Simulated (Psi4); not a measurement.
# Energy and gradient calculation, with input and output: TaClF4

TaClF4, computed with wB97X-D/def2-SVP, RKS (Psi4 1.11).

The run did not end well. The geometry comes from this level: PBE0-D4/def2-TZVP.

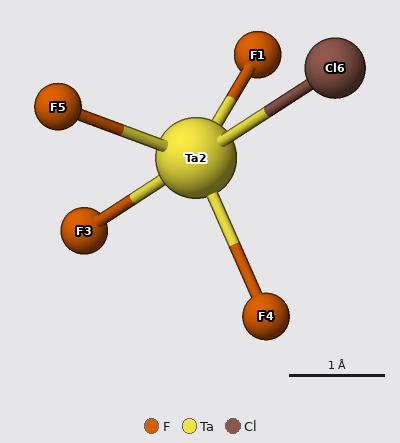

Figure 1. The input geometry (ball-and-stick view, seen at a tilt; atoms are numbered from 1 in the order of the input). Sticks mark near contacts.

Input (clf4ta.dat):
```
memory 1600 MB

molecule {
  0 1
  F     -1.519000    -0.020400    -1.047800
  Ta    -0.021400    -0.043200     0.029300
  F     -0.955700    -1.124000     1.242600
  F      1.228600    -1.388300    -0.149500
  F      0.174400     1.222500     1.356600
  Cl     1.135100     1.289300    -1.477500
  symmetry c1
}

set {
  basis def2-SVP
  scf_type df
  diis false
  scf_initial_accelerator none
  maxiter 80
}

energy_value, wavefunction = gradient('wb97x-d', return_wfn=True)
print_variables()
```

Machine: 1 thread of Intel Xeon (Granite Rapids), 16 GiB of memory available, shared host.

Run as:
```bash
psi4 clf4ta.dat clf4ta.out -n 1
```

Output:
```
Psi4 1.11 release

gradient() will perform analytic gradient computation.

   => Loading Basis Set <=

    Name: DEF2-SVP
    Role: ORBITAL
    Keyword: BASIS

    !!!  WARNING: ECP capability is in beta. Please check occupations closely.  !!!

   => WB97X-D: Empirical Dispersion <=

    Chai and Head-Gordon Dispersion Correction

        s6 =       1.000000

         ---------------------------------------------------------
                                   SCF
                              RKS Reference
                        1 Threads,   1525 MiB Core
         ---------------------------------------------------------

  ==> Geometry <==

    Molecular point group: c1
    Full point group: C1

    Geometry (in Angstrom), charge = 0, multiplicity = 1:

       Center              X                  Y                   Z               Mass
    ------------   -----------------  -----------------  -----------------  -----------------
         F           -1.571962366747    -0.062798893388    -0.980207896276    18.998403162730
         TA          -0.074362366747    -0.085598893388     0.096892103724   180.947995800000
         F           -1.008662366747    -1.166398893388     1.310192103724    18.998403162730
         F            1.175637633253    -1.430698893388    -0.081907896276    18.998403162730
         F            0.121437633253     1.180101106612     1.424192103724    18.998403162730
         CL           1.082137633253     1.246901106612    -1.409907896276    34.968852682000

  Running in c1 symmetry.

  Rotational constants: A =      0.08694  B =      0.04882  C =      0.04876 [cm^-1]
  Rotational constants: A =   2606.50718  B =   1463.53943  C =   1461.78756 [MHz]
  Nuclear repulsion =  374.238082570952088

  Charge       = 0
  Multiplicity = 1
  Electrons    = 66
  Nalpha       = 33
  Nbeta        = 33

  ==> Algorithm <==

  SCF Algorithm Type is DF.
  DIIS disabled.
  MOM disabled.
  Fractional occupation disabled.
  Guess Type is SAD.
  Energy threshold   = 1.00e-08
  Density threshold  = 1.00e-08
  Integral threshold = 1.00e-12

  ==> Primary Basis <==

  Basis Set: DEF2-SVP
    Blend: DEF2-SVP
    Number of shells: 44
    Number of basis functions: 106
    Number of Cartesian functions: 116
    Spherical Harmonics?: true
    Max angular momentum: 3

  Core potential: DEF2-SVP
    Number of shells: 4
    Number of ECP primitives: 10
    Number of ECP core electrons: 60
    Max angular momentum: 3

  ==> DFT Potential <==

   => LibXC <=

    Version 7.1.2

   => Composite Functional: WB97X-D <=

    wB97X-D Hyb-GGA Exchange-Correlation Functional

    Deriv               =              1
    GGA                 =           TRUE
    Meta                =          FALSE

    Exchange Hybrid     =           TRUE
    MP2 Hybrid          =          FALSE

   => Exchange-Correlation Functionals <=

    1.0000   wB97X-D range-separated functional

   => Exact (HF) Exchange <=

    0.7780            HF,LR [omega = 0.2000]
    0.2220               HF

   => LibXC Density Thresholds  <==

    XC_HYB_GGA_XC_WB97X_D:  1.00E-14

   => Molecular Quadrature <=

    Radial Scheme          =       TREUTLER
    Pruning Scheme         =           NONE
    Nuclear Scheme         =       TREUTLER

    Blocking Scheme        =         OCTREE
    BS radius alpha        =              1
    Pruning alpha          =              1
    Radial Points          =             75
    Spherical Points       =            302
    Total Points           =         130466
    Total Blocks           =           1060
    Max Points             =            256
    Max Functions          =            102
    Weights Tolerance      =       1.00E-15

   => Loading Basis Set <=

    Name: (DEF2-SVP AUX)
    Role: JKFIT
    Keyword: DF_BASIS_SCF

  ==> Integral Setup <==

  DFHelper Memory: AOs need 0.167 GiB; user supplied 0.845 GiB.
  SCF_SUBTYPE=INCORE selected. In-core MEM_DF algorithm will be used.
  Using in-core AOs.

  ==> MemDFJK: Density-Fitted J/K Matrices <==

    J tasked:                   Yes
    K tasked:                   Yes
    wK tasked:                  Yes
    Omega:                2.000E-01
    Memory [MiB]:               865
    Algorithm:                 Core
    Schwarz Cutoff:           1E-12
    Mask sparsity (%):       3.7914
    Fitting Condition:        1E-10

   => Auxiliary Basis Set <=

  Basis Set: (DEF2-SVP AUX)
    Blend: DEF2-UNIVERSAL-JKFIT
    Number of shells: 183
    Number of basis functions: 663
    Number of Cartesian functions: 868
    Spherical Harmonics?: true
    Max angular momentum: 6

  Cached 100.0% of DFT collocation blocks in 0.272 [GiB].

  Minimum eigenvalue in the overlap matrix is 9.7361253684E-03.
  Reciprocal condition number of the overlap matrix is 2.4849447911E-03.
    Using symmetric orthogonalization.

  ==> Pre-Iterations <==

  SCF Guess: Superposition of Atomic Densities via on-the-fly atomic UHF (no occupation information).

   -------------------------
    Irrep   Nso     Nmo
   -------------------------
     A        106     106
   -------------------------
    Total     106     106
   -------------------------

  ==> Iterations <==

                           Total Energy        Delta E     RMS |[F,P]|

   @DF-RKS iter SAD:  -915.00975868134969   -9.15010e+02   0.00000e+00
   @DF-RKS iter   1:  -915.94075401307771   -9.30995e-01   9.67726e-03
   @DF-RKS iter   2:  -914.94878325521302    9.91971e-01   1.93346e-02
   @DF-RKS iter   3:  -914.62421867171668    3.24565e-01   2.08257e-02
   @DF-RKS iter   4:  -906.29724782209678    8.32697e+00   4.83243e-02
   @DF-RKS iter   5:  -899.27036618287389    7.02688e+00   6.04461e-02
   @DF-RKS iter   6:  -857.65085795032803    4.16195e+01   8.05225e-02
   @DF-RKS iter   7:  -730.43311663613326    1.27218e+02   1.24837e-01
   @DF-RKS iter   8:  -776.52380020614191   -4.60907e+01   7.84307e-02
   @DF-RKS iter   9:  -530.69577244050765    2.45828e+02   1.19591e-01
[... 61 lines of further cycles ...]
   @DF-RKS iter  71:  -562.97900031081326    1.52890e+02   1.39364e-01
   @DF-RKS iter  72:  -715.86890215014068   -1.52890e+02   8.23212e-02
   @DF-RKS iter  73:  -562.97900031089978    1.52890e+02   1.39364e-01
   @DF-RKS iter  74:  -715.86890215013102   -1.52890e+02   8.23212e-02
   @DF-RKS iter  75:  -562.97900031093627    1.52890e+02   1.39364e-01
   @DF-RKS iter  76:  -715.86890215012602   -1.52890e+02   8.23212e-02
   @DF-RKS iter  77:  -562.97900031095242    1.52890e+02   1.39364e-01
   @DF-RKS iter  78:  -715.86890215012329   -1.52890e+02   8.23212e-02
   @DF-RKS iter  79:  -562.97900031096094    1.52890e+02   1.39364e-01
   @DF-RKS iter  80:  -715.86890215012170   -1.52890e+02   8.23212e-02

PsiException: Could not converge SCF iterations in 80 iterations.

  Failed to converge.

psi4.driver.p4util.exceptions.SCFConvergenceError: Could not converge SCF iterations in 80 iterations.

Printing out the relevant lines from the Psithon --> Python processed input file:
    core.set_global_option("BASIS", "def2-SVP")
    core.set_global_option("SCF_TYPE", "df")
    core.set_global_option("DIIS", "false")
    core.set_global_option("SCF_INITIAL_ACCELERATOR", "none")
    core.set_global_option("MAXITER", 80)
--> energy_value, wavefunction = gradient('wb97x-d', return_wfn=True)
    print_variables()

!------------------------------------------------------!
!                                                      !
!  Could not converge SCF iterations in 80 iterations. !
!                                                      !
!------------------------------------------------------!

    Psi4 run time: 0:00:23.30
```

What the run reported:

```json
{"quantity": "outcome", "value": "not converged"}
{"quantity": "wall time", "value": "24 s"}
{"quantity": "peak memory", "value": "0.66 GiB"}
```

Diagnosis:

The run did not converge: “Could not converge SCF iterations in 80 iterations.” Its last values are not results.
